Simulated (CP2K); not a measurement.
# C2H5FSSi (SMILES FC1([SiH3])CS1): PM6

Aim: the energy difference between two shapes of C2H5FSSi at PM6, from 2 runs. 

The calculation is run with CP2K 2026.2.

2 further runs of the same task are left out: 1 that didn't finish, 1 set aside as unsound or not needed.

### Step 1. The structure to begin with

The species is C2H5FSSi (10 atoms), meant as a singlet with charge 0. As SMILES, `FC1([SiH3])CS1`. The coordinates come from a GFN2-xTB relaxation.

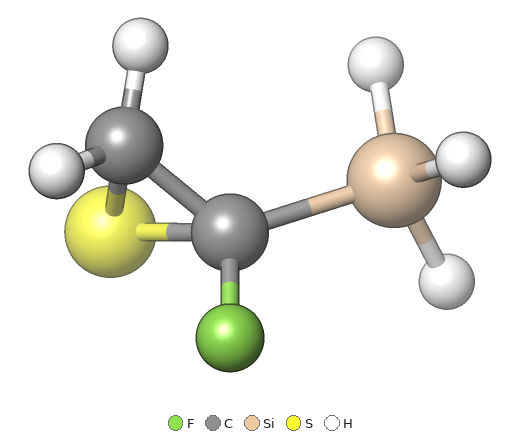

Viewed from a chosen angle; fluorine green, carbon grey, silicon light orange, sulfur yellow, hydrogen white.

### Step 2. Energy and forces at PM6

The input, qs.inp:

```
&GLOBAL
 PROJECT_NAME qs
 RUN_TYPE ENERGY_FORCE
 PRINT_LEVEL MEDIUM
&END GLOBAL
&FORCE_EVAL
 METHOD Quickstep
 &DFT
  CHARGE 0
  MULTIPLICITY 1
  &QS
   METHOD PM6
   EPS_DEFAULT 1.0E-10
   &SE
    &COULOMB
     CUTOFF [angstrom] 50
     RC_RANGE [angstrom] 0
    &END COULOMB
    &EXCHANGE
     CUTOFF [angstrom] 50
     RC_RANGE [angstrom] 0
    &END EXCHANGE
   &END SE
  &END QS
  &POISSON
   PERIODIC NONE
   POISSON_SOLVER ANALYTIC
  &END POISSON
  &SCF
   SCF_GUESS ATOMIC
   EPS_SCF 1.0E-07
   MAX_SCF 50
   &OT ON
    MINIMIZER DIIS
    PRECONDITIONER FULL_SINGLE_INVERSE
   &END OT
   &OUTER_SCF
    EPS_SCF 1.0E-07
    MAX_SCF 5
   &END OUTER_SCF
  &END SCF
  ! extra output
  &PRINT
   &MOMENTS
    PERIODIC F
    REFERENCE COM
    MAX_MOMENT 1
   &END MOMENTS
   &MO_CUBES
    NLUMO 5
    NHOMO -1
    WRITE_CUBE F
   &END MO_CUBES
   &HIRSHFELD OFF
   &END HIRSHFELD
  &END PRINT
 &END DFT
 &SUBSYS
  ! vacuum box
  &CELL
   ABC [angstrom] 13.8 14.8 13.9
   PERIODIC NONE
  &END CELL
  &COORD
   F      5.004925     7.450355     6.878200
   C      6.347105     7.622025     6.680010
   Si     7.410465     6.259285     7.489440
   C      6.774245     9.030135     6.528620
   S      6.798875     8.096875     4.987530
   H      7.076745     6.289535     8.912470
   H      8.795075     6.645305     7.235980
   H      7.043985     5.001545     6.850990
   H      6.013275     9.798455     6.585090
   H      7.743445     9.318845     6.911580
  &END COORD
 &END SUBSYS
 &PRINT
  &FORCES ON
  &END FORCES
 &END PRINT
&END FORCE_EVAL
```

Command:

```bash
$ OMP_NUM_THREADS=1 cp2k.psmp -i qs.inp -o qs.out
```

The program printed:

```text
CP2K| version string:                                       CP2K version 2026.2
[...]
 GLOBAL| Method name                                                        CP2K
[...]
 GLOBAL| Run type                                                   ENERGY_FORCE
[...]
                             - Atoms:                                         10
[...]
                             - Spherical basis functions:                     35
[...]
 Number of electrons:                                                         30
[...]
     1 OT DIIS     0.80E-01    0.0     0.28855705       -32.3516506852 -3.24E+01
[...]
    37 OT DIIS     0.80E-01    0.0     0.00000009       -37.8705693779 -2.06E-12
  *** SCF run converged in    37 steps ***
  Core-core repulsion energy [eV]:                           2072.13856510170717
  Core Hamiltonian energy [eV]:                             -1644.97979682164305
  Two-electron integral energy [eV]:                        -2915.33873697889658
  Electronic energy [eV]:                                   -3102.64916531109111
  Total energy [eV]:                                        -1030.51060020938394
  Atomic reference energy [eV]:                              1029.48334431669241
  Heat of formation [kcal/mol]:                               -23.68908552589301
[...]
 SE_DIPOLE| Moment [Debye]         -1.61674553       0.16987001      -1.42370788
 SE_DIPOLE| Derivative [a.u.]       0.00000000       0.00000000       0.00000000
 *** WARNING in qs_scf_post_se.F:140 :: Printing of MO cube files not ***
 *** implemented for Semi-Empirical method.                           ***
 ENERGY| Total FORCE_EVAL ( QS ) energy [hartree]            -37.870569377938295
 FORCES| Atomic forces [hartree/bohr]
 FORCES|   Atom     x               y               z               |f|
 FORCES|      1  1.11239407E-02  3.02405281E-03 -4.95684733E-03   1.25481986E-02
 FORCES|      2 -1.73745655E-02 -2.80250540E-02  2.12050021E-02   3.92037153E-02
 FORCES|      3 -7.76689082E-03  9.40438340E-03 -4.38768149E-03   1.29622054E-02
 FORCES|      4  2.63502058E-03  1.48860389E-02  3.62939552E-03   1.55470254E-02
 FORCES|      5  9.17835683E-04 -7.00143968E-03 -3.08827077E-02   3.16797130E-02
 FORCES|      6  6.86473007E-04 -2.24202973E-03  6.42219659E-03   6.83685246E-03
 FORCES|      7  7.39107538E-03 -3.66703693E-04  3.90088189E-04   7.41044099E-03
 FORCES|      8 -3.05780819E-04 -7.57749329E-03 -1.67008858E-03   7.76537845E-03
 FORCES|      9 -1.64358724E-03  9.85160668E-03  4.42773974E-03   1.09252191E-02
 FORCES|     10  4.33647905E-03  8.04663867E-03  5.82290296E-03   1.08378800E-02
 FORCES| Sum     1.17961196E-15  3.88578059E-16 -3.45209972E-16
 FORCES| Total atomic force                                       1.28904896E-15
[...]
```

Run time: 2.5 s. Hardware: 1 thread of Intel Xeon Platinum 8488C (Sapphire Rapids), shared host; peak memory 0.19 GiB.

### Step 3. The distorted shape at the same level

The input, gas.inp:

```
&GLOBAL
    PROJECT gas
    RUN_TYPE ENERGY_FORCE
    PRINT_LEVEL MEDIUM
&END GLOBAL
&FORCE_EVAL
    METHOD Quickstep
    &DFT
        &QS
            METHOD PM6
            EPS_DEFAULT 1.0E-10
            &SE
                &COULOMB
                    CUTOFF [angstrom] 50
                    RC_RANGE [angstrom] 0
                &END COULOMB
                &EXCHANGE
                    CUTOFF [angstrom] 50
                    RC_RANGE [angstrom] 0
                &END EXCHANGE
            &END SE
        &END QS
        &POISSON
            PERIODIC NONE
            POISSON_SOLVER ANALYTIC
        &END POISSON
        &SCF
            SCF_GUESS ATOMIC
            EPS_SCF 1.0E-07
            MAX_SCF 50
            &OT
                MINIMIZER DIIS
                PRECONDITIONER FULL_SINGLE_INVERSE
            &END OT
            &OUTER_SCF
                EPS_SCF 1.0E-07
                MAX_SCF 5
            &END OUTER_SCF
        &END SCF
        &PRINT
            &MOMENTS
                PERIODIC F
                REFERENCE COM
                MAX_MOMENT 1
            &END MOMENTS
            &MO_CUBES
                NLUMO 5
                NHOMO -1
                WRITE_CUBE F
            &END MO_CUBES
            &HIRSHFELD OFF
            &END HIRSHFELD
        &END PRINT
    &END DFT
    &SUBSYS
        &CELL
            ABC 13.8 14.8 14
            PERIODIC NONE
        &END CELL
        &COORD
            F      5.018211     7.424609     6.926315
            C      6.363488     7.598658     6.725472
            Si     7.402044     6.271975     7.527891
            C      6.756743     9.019152     6.562629
            S      6.815178     8.092746     5.009121
            H      7.067219     6.259953     8.990879
            H      8.781789     6.672037     7.321020
            H      7.050443     5.003770     6.921217
            H      6.037061     9.796230     6.631603
            H      7.731032     9.338094     6.919628
        &END COORD
    &END SUBSYS
    &PRINT
        &FORCES ON
        &END FORCES
    &END PRINT
&END FORCE_EVAL
```

Command:

```bash
$ OMP_NUM_THREADS=1 cp2k.psmp gas.inp > gas.out
```

The program printed:

```text
CP2K| version string:                                       CP2K version 2026.2
[...]
 GLOBAL| Method name                                                        CP2K
[...]
 GLOBAL| Run type                                                   ENERGY_FORCE
[...]
                             - Atoms:                                         10
[...]
                             - Spherical basis functions:                     35
[...]
 Number of electrons:                                                         30
[...]
     1 OT DIIS     0.80E-01    0.0     0.28838827       -32.3527816351 -3.24E+01
[...]
    37 OT DIIS     0.80E-01    0.0     0.00000009       -37.8705552346 -2.15E-12
  *** SCF run converged in    37 steps ***
  Core-core repulsion energy [eV]:                           2070.69736428796250
  Core Hamiltonian energy [eV]:                             -1644.53924142501319
  Two-electron integral energy [eV]:                        -2913.33667642551563
  Electronic energy [eV]:                                   -3101.20757963777078
  Total energy [eV]:                                        -1030.51021534980850
  Atomic reference energy [eV]:                              1029.48334431669241
  Heat of formation [kcal/mol]:                               -23.68021045254235
[...]
 SE_DIPOLE| Moment [Debye]         -1.53520158      -0.03287849      -1.28793718
 SE_DIPOLE| Derivative [a.u.]       0.00000000       0.00000000       0.00000000
 *** WARNING in qs_scf_post_se.F:140 :: Printing of MO cube files not ***
 *** implemented for Semi-Empirical method.                           ***
 ENERGY| Total FORCE_EVAL ( QS ) energy [hartree]            -37.870555234608567
 FORCES| Atomic forces [hartree/bohr]
 FORCES|   Atom     x               y               z               |f|
 FORCES|      1  1.26615788E-02  2.61571839E-03 -6.71990887E-03   1.45710238E-02
 FORCES|      2 -2.64614048E-02 -8.55757606E-03  9.00168409E-03   2.92312910E-02
 FORCES|      3 -1.86677384E-03 -2.11355052E-03  1.73848397E-02   1.76120581E-02
 FORCES|      4  1.41296362E-02  7.04635721E-03  2.72675099E-04   1.57915205E-02
 FORCES|      5 -2.93664198E-03 -8.24248788E-03 -1.98057717E-02   2.16525071E-02
 FORCES|      6  2.21964996E-03 -4.89191639E-04 -5.55641518E-03   6.00332441E-03
 FORCES|      7  9.79434731E-03  5.14157256E-06 -1.06273502E-03   9.85183594E-03
 FORCES|      8 -3.07612883E-04 -9.23947806E-03 -4.24632932E-03   1.01731948E-02
 FORCES|      9 -1.17799385E-02  1.35408290E-02  4.10941118E-03   1.84121770E-02
 FORCES|     10  4.54715978E-03  5.43423794E-03  6.62254996E-03   9.69875106E-03
 FORCES| Sum    -1.38777878E-15  4.16333634E-16 -1.54390389E-16
 FORCES| Total atomic force                                       1.45708614E-15
[...]
```

It took 2.5 s on 1 thread of Intel Xeon Platinum 8488C (Sapphire Rapids), shared host; peak memory 0.19 GiB.

### Step 4. Summary of results

At PM6:

| quantity | value |
| --- | --- |
| first shape: total energy | -37.87057 Eh |
| first shape: dipole moment | 2.16 D |
| first shape: heat of formation at this unrelaxed shape | -23.7 kcal/mol |
| first shape: largest force on an atom | 2.016 eV/Å |
| distorted shape: total energy | -37.87056 Eh |
| distorted shape: dipole moment | 2.00 D |
| distorted shape: heat of formation at this unrelaxed shape | -23.7 kcal/mol |
| distorted shape: largest force on an atom | 1.503 eV/Å |
| energy change with the atoms displaced | 0.000 eV |

**Reading.** With the atoms displaced the energy rises by 0.00 eV (0.0 kJ/mol). The first shape isn't relaxed at this level, so the change isn't measured from a minimum. The largest force (first shape) is 2.02 eV/Å: the shape isn't a stationary point for this species at this level.
